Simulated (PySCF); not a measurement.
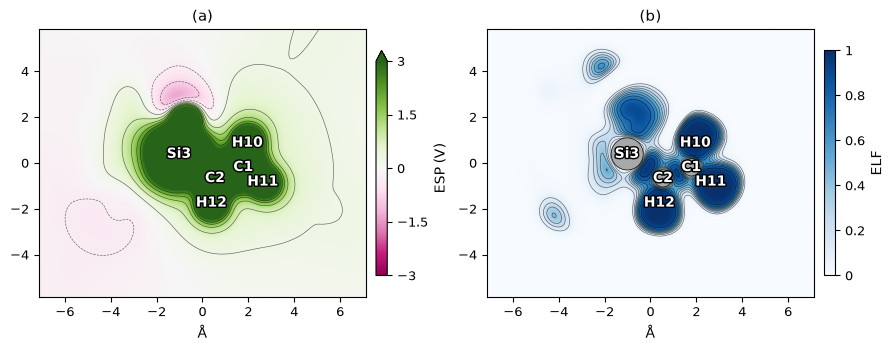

C$_{3}$H$_{11}$NOSi$_{4}$. (a) electrostatic potential; (b) ELF on the plane of atoms C1, C2 and Si3. Grey discs cover the atomic cores in the ELF map.

Geometry: GFN2-xTB.

Level of theory: PBE0/pcSseg-1, SCF density, gas phase, non-relativistic (PySCF 2.14.0).

Input

```
{"job": {"kind": "nmr", "xc": "PBE0", "basis": "pcSseg-1"}, "charge": 0, "multiplicity": 1}
C     -3.441660    -0.878847    -0.274378
C     -2.608146     0.130401    -0.069983
Si    -0.862903    -0.048502     0.628645
O     -0.662301    -1.456031     1.433088
C     -0.809509     1.357425     1.876922
N     -0.711944     2.238337     2.604177
Si     1.000328    -0.015214    -0.763875
Si     1.856820     2.144314    -0.961575
Si     2.554687    -1.656338    -0.185778
H     -3.179208    -1.892644    -0.012717
H     -4.421085    -0.746966    -0.708496
H     -2.921852     1.124578    -0.364709
H     -1.279373    -1.775385     2.087888
H      0.447317    -0.371881    -2.097847
H      2.119327     2.501480    -2.357136
H      3.135270     2.275590    -0.259242
H      0.957475     3.168210    -0.426998
H      1.998983    -2.755437     0.603248
H      3.638769    -1.066788     0.608144
H      3.183854    -2.265623    -1.362411
```

Command:

```sh
OMP_NUM_THREADS=1 python probes_run.py task.json out
```

Q: Describe what can be read from this map.

A: Atoms in the plane: C, Si and H.
C–C (1.32 Å): the ELF peaks at about 0.90 between the atoms; a multiple bond.
C–Si (1.89 Å): the ELF peaks at about 0.95 between the atoms, as expected for a covalent bond.
C–H (1.08 Å): the ELF climbs to about 1 towards the hydrogen, as it does in any bond to H: a covalent bond by its length.
The ELF also peaks beside O4, away from the bonds: lone-pair regions.
Outside the dense part of the molecule the potential is most negative (−1.3 V) near O4, which lies off the plane.

Cost: the PBE0/pcSseg-1 NMR shielding run behind this (20 atoms in its input) needed 2.1 min of wall time on one thread of Arm Neoverse N1, with a peak memory of 1.1 GiB. The host was shared, so the time is rough.
